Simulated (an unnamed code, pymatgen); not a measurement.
**YTl2Ge2: calculated diffraction lines**

Space group I4/mmm (no. 139), a = 4.1926 Å, c = 14.3553 Å.

```csv
site,atom,x,y,z
4d,Tl,0,1/2,1/4
2a,Y,0,0,0
4e,Ge,0,0,0.4156
```

A made-up structure: cell and coordinates come from a PBEsol relaxation of a made-up starting structure.

Q: Which lines appear with neutrons of λ = 1.494 Å between 5° and 80°, and how strong are they (lines of intensity 1 or more; isotropic B of 0.14 Å² (Tl), 0.21 Å² (Y) and 0.25 Å² (Ge))?

```csv
2θ (°),d (Å),I,hkl
21.394,4.0245,7.8,101
24.027,3.5888,10.7,004
27.406,3.1534,7.7,103
29.189,2.9646,2.2,110
31.640,2.7401,100.0,112
36.386,2.3925,11.9,006
36.763,2.3689,33.4,105
38.152,2.2856,21.5,114
41.752,2.0963,46.7,200
47.308,1.8619,3.5,116
47.380,1.8592,3.4,211
47.845,1.8422,19.4,107
48.747,1.8101,11.6,204
49.201,1.7944,3.2,008
50.668,1.7457,5.0,213
56.559,1.5767,21.8,206
56.828,1.5699,30.8,215
58.236,1.5351,9.0,118
60.142,1.4908,1.3,109
60.523,1.4823,24.7,220
64.965,1.3910,1.0,301
65.343,1.3838,23.2,217
66.082,1.3700,7.1,224
66.457,1.3632,8.1,208
67.676,1.3415,1.6,303
69.914,1.3038,51.0,312
70.643,1.2920,26.9,1 1 10
72.715,1.2601,14.9,226
72.950,1.2566,10.5,305
73.667,1.2461,1.0,1 0 11
73.832,1.2437,14.5,314
75.884,1.2149,1.9,219
77.282,1.1963,8.7,0 0 12
```

The strongest lines are 112 at 31.64°, 312 at 69.91° and 200 at 41.75°. These are simulated lines (pymatgen; kinematic powder neutron diffraction, constant wavelength, bound coherent scattering lengths of natural elements, Lorentz factor 1/(sin² θ cos θ), nuclear scattering alone).

Intensity goes as |F|² × multiplicity × Lorentz factor, with F = Σ b exp(−B s²) × Σ exp 2πi(hx + ky + lz) over the elements, s = sin θ/λ (b in fm):

| hkl | s (Å⁻¹) | Tl: b·T × phase sum | Y: b·T × phase sum | Ge: b·T × phase sum | abs F | m | L | I |
| --- | --- | --- | --- | --- | --- | --- | --- | --- |
| 112 | 0.182 | 8.74 × (4.00) | 7.70 × (2.00) | 8.12 × (1.95) | 66.2 | 8 | 14.0 | 100.0 |
| 211 | 0.269 | 8.69 × (0.00) | 7.63 × (2.00) | 8.04 × (-3.45) | 12.5 | 16 | 6.8 | 3.4 |
| 101 | 0.124 | 8.76 × (0.00) | 7.72 × (2.00) | 8.15 × (-3.45) | 12.7 | 8 | 29.5 | 7.8 |

For 112, |F| is 80 % of what all atoms in phase would give; for 211 it is 15 %.

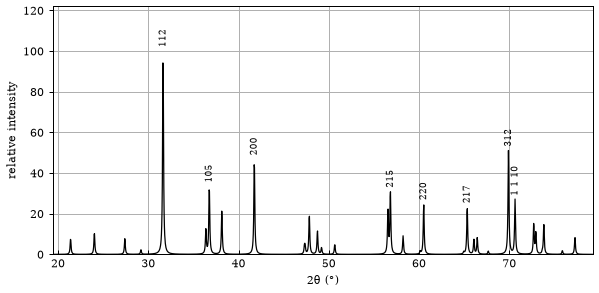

The lines, drawn with a common width; the strongest carry their indices.

Wall times of the underlying runs (YTl2Ge2), all on 4 threads of Intel Xeon Platinum 8375C at 2.90GHz (Ice Lake), shared host:

| program | run | level | atoms | k-mesh | cutoff | wall time |
| --- | --- | --- | --- | --- | --- | --- |
| pymatgen | neutron powder pattern | – | – | – | – | 1.6 s |
| unnamed code | cell relaxation | PBEsol | 5 | 8×8×8 | 420 eV | 40 s |

[Logs are printed without paths, hosts, clocks, repeated set-up lines and the standing remarks that a program may print on its own settings, such as how far it seeks lower states.]

[A formula made up here can match a known compound.]
